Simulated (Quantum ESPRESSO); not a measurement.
# Band gap under strain: 1T-SnCl₂ monolayer

Runs of 1T-SnCl₂ monolayer, by PBE in Quantum ESPRESSO; each point is a run of its own. Spin–orbit coupling is left out.

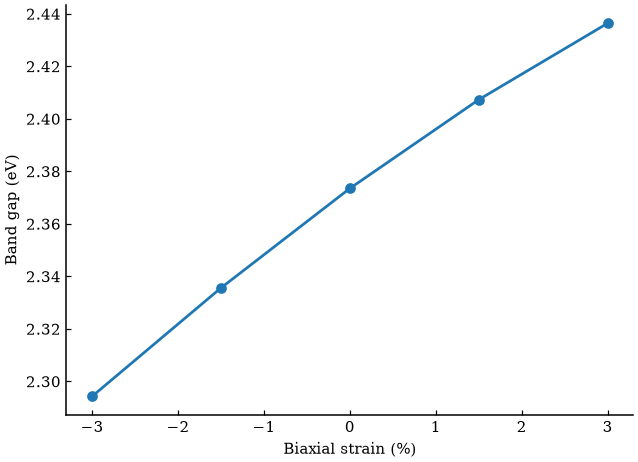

The gap is 2.37 eV in the starting cell, from which the strain counts, 2.29 eV at −3 % and 2.44 eV at +3 %. The gaps are taken between the mesh's k-points, so a finer mesh can make them a little smaller.

| Biaxial strain (%) | Band gap (eV) |
| --- | --- |
| −3 | 2.29 |
| −1.5 | 2.34 |
| 0 | 2.37 |
| 1.5 | 2.41 |
| 3 | 2.44 |

Unless a measurement is named, the values are calculated.

Run time: 5 min on 2 MPI ranks of Arm Neoverse V2, shared host (Quantum ESPRESSO, whole script of 5 runs, PBE, SnCl2, k-mesh 12×12×1, cutoff 40 Ry).

[This study's Quantum ESPRESSO runs used version 7.5.]
